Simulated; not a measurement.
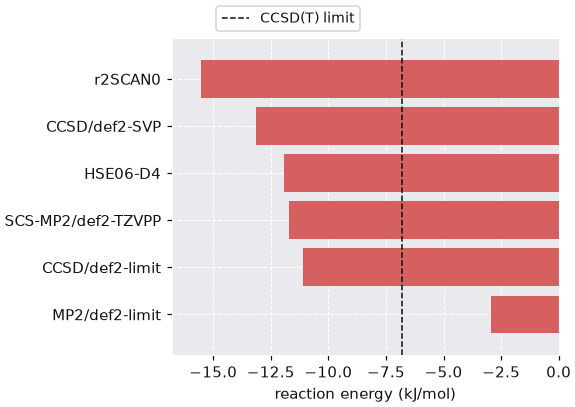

Electronic reaction energy of C₂H₆FGeN (C[N](C)[Ge][F]) [singlet] + H₂O (O) → GeHOF ([OH][Ge][F]) [singlet] + C₂H₇N (CNC) (SMILES in brackets) at several levels (functionals in def2-TZVPP unless a basis is named), isolated molecules at PBE0-D4 triple-zeta geometries, minima by their frequencies, no zero-point or thermal terms. The line is frozen-core CCSD(T) at the basis limit (MP2 extrapolated from triple and quadruple zeta, plus CCSD(T) less MP2 in a smaller set). No dispersion term is added to r2SCAN0. The distance of CCSD/def2-SVP and SCS-MP2/def2-TZVPP to the limit includes basis error.

**What do zero-point energy and temperature add?**

Zero-point change 5.5 kJ/mol; at 298.15 K and 1 bar the CCSD(T) limit plus thermal terms gives an enthalpy of reaction of −5.0 and a free energy of −10.8 kJ/mol (harmonic PBE0-D4 modes, ideal gas).

**Give the values.**

| level | kJ/mol | less CCSD(T) limit |
| --- | --- | --- |
| r2SCAN0 | −15.6 | −8.8 |
| CCSD/def2-SVP | −13.2 | −6.4 |
| HSE06-D4 | −11.9 | −5.1 |
| SCS-MP2/def2-TZVPP | −11.7 | −4.9 |
| CCSD/def2-limit | −11.1 | −4.3 |
| MP2/def2-limit | −3.0 | 3.8 |
| CCSD(T) limit | −6.8 | 0.0 |

Caveats: no scalar relativity up to krypton; outer-core shells are correlated without core-valence functions, which makes the correlated values less sure; one conformer of each flexible molecule.
